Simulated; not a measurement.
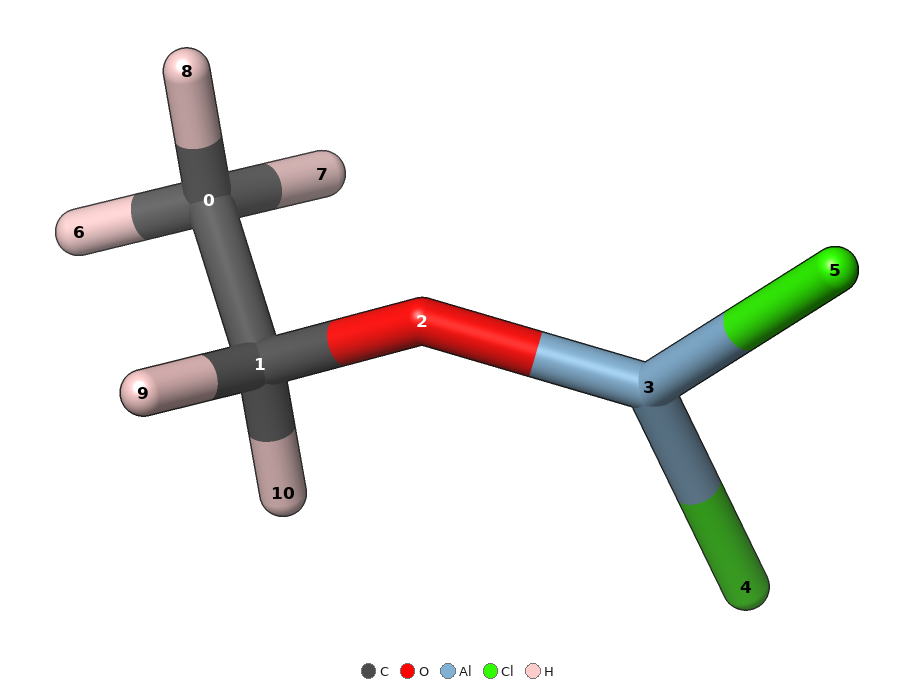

Starting geometry of the run. Atoms are numbered from 0, in the order of the input.

Input file:

```yaml
crystal:
  periodic: [false, false, false]
  atoms:
    - {symbol: C, position_ang: [0.004926, -1.394970, 0.879372]}
    - {symbol: C, position_ang: [0.811868, -0.306760, 0.211422]}
    - {symbol: O, position_ang: [0.097233, 0.907034, 0.189112]}
    - {symbol: Al, position_ang: [-0.696873, 1.794334, -0.974680]}
    - {symbol: Cl, position_ang: [-0.725086, 1.164263, -2.957778]}
    - {symbol: Cl, position_ang: [-1.659218, 3.546318, -0.431134]}
    - {symbol: H, position_ang: [0.587051, -2.317954, 0.939853]}
    - {symbol: H, position_ang: [-0.907352, -1.604903, 0.315248]}
    - {symbol: H, position_ang: [-0.277050, -1.096348, 1.890938]}
    - {symbol: H, position_ang: [1.742045, -0.135538, 0.763851]}
    - {symbol: H, position_ang: [1.087955, -0.612477, -0.805606]}
basis:
  gaussian: {orbitals: "6-31G*"}
hamiltonian: {xc: {name: BLYP}}
md: {timestep: 1 fs, n_steps: 20, ensemble: nvt_langevin, temperature: 1000, initial_velocities: maxwell_boltzmann, friction: 0.01, seed: 763}
```

Command:

```sh
dft run in.yaml --threads 4 --pin off --events-out ev --progress --plain --max-ram 10444MiB
```

Result (its end):

```
mean field -35845.93757814 eV, -1317.3139087474 hartree, gradient 3.1e-5 eV, S^2 0.000000; 1 other end points of the search recorded, 0 dependent functions left out
the calculation of the forces begins
reference -35845.93795117 eV, -1317.3139224563 hartree; 36, 36 occupied and 76, 76 virtual orbitals, 1347 factors
md step    20: t =    20.00 fs  T =   726.3 K  F+E_penalty+E_count = -35845.93757814 eV  E_kin = 1.032716 eV  (29 SCF iters)
Total energy: -35845.93795117 eV, -1317.3139224563 hartree
Atom 0 at     0.103579    -1.536454     0.868995 Å, force     0.721083    -0.370057     0.538664 eV/Å
Atom 1 at     0.840097    -0.235018     0.306817 Å, force     1.155289    -1.506517     0.152636 eV/Å
Atom 2 at     0.005840     0.900273     0.289157 Å, force    -1.358760     0.595115    -0.844267 eV/Å
Atom 3 at    -0.888804     1.724191    -0.973873 Å, force     1.617587    -1.688239     1.504237 eV/Å
Atom 4 at    -0.725748     1.216244    -2.941910 Å, force    -0.054745    -0.513106    -1.364996 eV/Å
Atom 5 at    -1.482185     3.567401    -0.463584 Å, force    -0.906300     1.917623     0.558216 eV/Å
Atom 6 at     0.593641    -2.558083     0.810758 Å, force     0.765383     1.180124     0.075854 eV/Å
Atom 7 at    -0.745189    -1.791191     0.268975 Å, force    -1.367591     0.433976    -0.599054 eV/Å
Atom 8 at    -0.209482    -1.429281     1.938029 Å, force     0.047006     0.226261    -0.574900 eV/Å
Atom 9 at     1.637982     0.073207     1.078932 Å, force    -0.325829    -0.746412    -1.316290 eV/Å
Atom 10 at     1.257363    -0.486272    -0.771121 Å, force    -0.293122     0.471232     1.869900 eV/Å
Dipole moment:    -0.010762    -0.356209     0.073657 e Å
```

The calculation finished and met its thresholds.

Run time: the calculation behind this (11 atoms in its input) took 24 s of wall time on 4 threads of Intel Xeon at 2.8 GHz. The host was shared, so the time is rough. The program was a development build.
